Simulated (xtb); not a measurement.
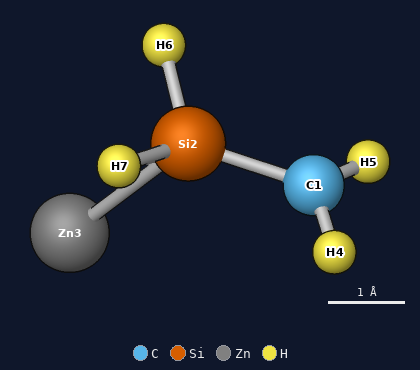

Figure 1. The structure (ball-and-stick view, seen at a tilt; atoms are numbered from 1 in the order of the input). Sticks mark near contacts. Bond lengths as drawn: C–H 1.08 Å, C–Si 1.76 Å, H–Si 1.47 Å and Si–Zn 2.60 Å.

# CH$_{4}$SiZn: energy and gradient calculation

System: CH$_{4}$SiZn.
Method: GFN0-xTB (xtb 6.7.1).

The geometry was optimised with GFN2-xTB.

Input file (input.xyz)
```
7

C     -0.96404000     0.14378000    -0.78681000
Si     0.41407000     0.29908000     0.30206000
Zn     1.45226000    -1.90025000     1.22351000
H     -0.83269000    -0.10437000    -1.82736000
H     -1.95782000    -0.04174000    -0.41350000
H      0.22306000     0.80813000     1.67269000
H      1.72646000     0.72746000    -0.21629000
```

Machine: 1 thread of Arm Neoverse V2, 128 GiB of memory available, shared host.

Command:
```bash
xtb input.xyz --gfn 0 --grad | tee run.log
```

Log
```
* xtb version 6.7.1
   ID    Z sym.   atoms
    1    6 C      1
    2   14 Si     2
    3   30 Zn     3
    4    1 H      4-7

           -------------------------------------------------
          |                Calculation Setup                |
           -------------------------------------------------

          program call               : xtb input.xyz --gfn 0 --grad
          coordinate file            : input.xyz
          omp threads                :                     1

           -------------------------------------------------
          |                 G F N 0 - x T B                 |
           -------------------------------------------------

      * Hamiltonian:
        H0-scaling (s, p, d)           2.000000    2.486800    2.270000
        zeta-weighting                 1.000000
      * Dispersion:
        s8                             2.850000
        a1                             0.800000
        a2                             4.600000
        s9                             0.000000
      * Repulsion:
        kExp                           1.500000
        rExp                           1.000000
      * Coulomb:
        alpha                          0.000000
        third order                    atomic
        anisotropic                    false
      * Polar bond correction:
        rad-shift                      0.053700
        strength                      -0.012900
        en-exp                         3.484700
        en-scale                       0.509700

          ...................................................
          :                      SETUP                      :
          :.................................................:
          :  # basis functions                  26          :
          :  # atomic orbitals                  25          :
          :  # shells                           15          :
          :  # electrons                        14          :
          :  electronic temp.          300.0000000     K    :
          :  accuracy                    1.0000000          :
          :  -> integral cutoff          0.2500000E+02      :
          :  -> integral neglect         0.1000000E-07      :
          ...................................................
  Checking positiv definite overlap ...  done.

         #    Occupation            Energy/Eh            Energy/eV
      -------------------------------------------------------------
         1        2.0000           -0.6300705             -17.1451
         2        2.0000           -0.5877227             -15.9927
         3        2.0000           -0.5299272             -14.4201
         4        2.0000           -0.4768105             -12.9747
         5        2.0000           -0.4625318             -12.5861
         6        2.0000           -0.4085534             -11.1173
         7        2.0000           -0.3927819             -10.6881 (HOMO)
         8                         -0.2917084              -7.9378 (LUMO)
         9                         -0.2177406              -5.9250
        10                         -0.1994038              -5.4261
        11                         -0.1775119              -4.8303
        12                         -0.1651190              -4.4931
       ...                                ...                  ...
        25                          0.8914162              24.2567
      -------------------------------------------------------------
                  HL-Gap            0.1010735 Eh            2.7504 eV
             Fermi-level            0.0000000 Eh            0.0000 eV

 EHT (total)                   0 d,  0 h,  0 min,  0.001 sec
 EHT setup                      ...        0 min,  0.000 sec (  2.677%)
 Coordination number            ...        0 min,  0.000 sec (  1.520%)
 EEQ model density              ...        0 min,  0.000 sec (  1.436%)
 D4 Dispersion                  ...        0 min,  0.000 sec (  6.784%)
 Integral evaluation            ...        0 min,  0.000 sec ( 24.654%)
 Cholesky factorization         ...        0 min,  0.000 sec (  2.636%)
 Zeroth order Hamiltonian       ...        0 min,  0.000 sec ( 17.878%)
 Gradient calculation           ...        0 min,  0.000 sec ( 37.205%)

         :::::::::::::::::::::::::::::::::::::::::::::::::::::
         ::                     SUMMARY                     ::
         :::::::::::::::::::::::::::::::::::::::::::::::::::::
         :: total energy              -6.980490357141 Eh    ::
         :: gradient norm              0.020922212265 Eh/a0 ::
         :: HOMO-LUMO gap              2.750350473187 eV    ::
         ::.................................................::
         :: H0 energy                 -6.976796083915 Eh    ::
         :: repulsion energy           0.090984987649 Eh    ::
         :: electrostat energy        -0.093002803576 Eh    ::
         :: -> Gsolv                   0.000000000000 Eh    ::
         ::    -> Gsasa                0.000000000000 Eh    ::
         ::    -> Gshift               0.000000000000 Eh    ::
         :: dispersion energy         -0.001676457299 Eh    ::
         :: short-range corr.          0.000000000000 Eh    ::
         :: add. restraining           0.000000000000 Eh    ::
         :: total charge              -0.000000000000 e     ::
         :::::::::::::::::::::::::::::::::::::::::::::::::::::

           -------------------------------------------------
          |                Property Printout                |
           -------------------------------------------------

    * Orbital Energies and Occupations

         #    Occupation            Energy/Eh            Energy/eV
      -------------------------------------------------------------
         1        2.0000           -0.6300705             -17.1451
         2        2.0000           -0.5877227             -15.9927
         3        2.0000           -0.5299272             -14.4201
         4        2.0000           -0.4768105             -12.9747
         5        2.0000           -0.4625318             -12.5861
         6        2.0000           -0.4085534             -11.1173
         7        2.0000           -0.3927819             -10.6881 (HOMO)
         8                         -0.2917084              -7.9378 (LUMO)
         9                         -0.2177406              -5.9250
        10                         -0.1994038              -5.4261
        11                         -0.1775119              -4.8303
        12                         -0.1651190              -4.4931
        13                         -0.1375624              -3.7433
        14                         -0.1066820              -2.9030
        15                         -0.1062069              -2.8900
        16                         -0.0806672              -2.1951
        17                         -0.0373461              -1.0162
        18                          0.0628530               1.7103
       ...                                ...                  ...
        25                          0.8914162              24.2567
      -------------------------------------------------------------
                  HL-Gap            0.1010735 Eh            2.7504 eV
             Fermi-level            0.0000000 Eh            0.0000 eV

     #   Z          covCN         q      C6AA      α(0)
     1   6          2.737    -0.681    54.573    12.056
     2  14          3.485     0.572   138.206    21.993
     3  30          0.769    -0.221   328.284    43.260
     4   1          0.926     0.238     0.925     1.504
     5   1          0.926     0.238     0.924     1.504
     6   1          0.915    -0.073     4.705     3.393
     7   1          0.915    -0.073     4.706     3.393

 Mol. C6AA /au·bohr⁶  :       1848.160822
 Mol. C8AA /au·bohr⁸  :     100825.148352
 Mol. α(0) /au        :         87.102372

Wiberg/Mayer (AO) data.
largest (>0.10) Wiberg bond orders for each atom

 ---------------------------------------------------------------------------
     #   Z sym  total        # sym  WBO       # sym  WBO       # sym  WBO
 ---------------------------------------------------------------------------
     1   6      3.566 --     2      1.541     5      0.958     4      0.958
     2  14      3.848 --     1      1.541     7      0.824     6      0.824
                             3      0.589
     3  30      0.807 --     2      0.589
     4   1      0.989 --     1      0.958
     5   1      0.989 --     1      0.958
     6   1      0.931 --     2      0.824
     7   1      0.931 --     2      0.824
 ---------------------------------------------------------------------------

Topologies differ in total number of bonds
Writing topology from bond orders to xtbtopo.mol

 dipole moment from electron density (au)
     X       Y       Z
   1.9272  -0.9404   1.5722  total (Debye):    6.759

           -------------------------------------------------
          | TOTAL ENERGY               -6.980490357141 Eh   |
          | GRADIENT NORM               0.020922212265 Eh/α |
          | HOMO-LUMO GAP               2.750350473187 eV   |
           -------------------------------------------------

------------------------------------------------------------------------
------------------------------------------------------------------------
 total:
 *  cpu-time:     0 d,  0 h,  0 min,  0.007 sec
 * ratio c/w:     1.000 speedup
 SCF:
 *  cpu-time:     0 d,  0 h,  0 min,  0.001 sec
 * ratio c/w:     0.999 speedup
```

Standard error
```
normal termination of xtb
```

Key numbers

- outcome: converged
- electrons treated: 14
- total energy: −6.980490 hartree
- dispersion energy: −0.001676 hartree
- basis functions: 26
- largest force: 0.600 eV/Å
- HOMO: −10.69 eV
- LUMO: −7.94 eV
- dipole moment: 6.76 D
- peak memory: 0.072 GiB
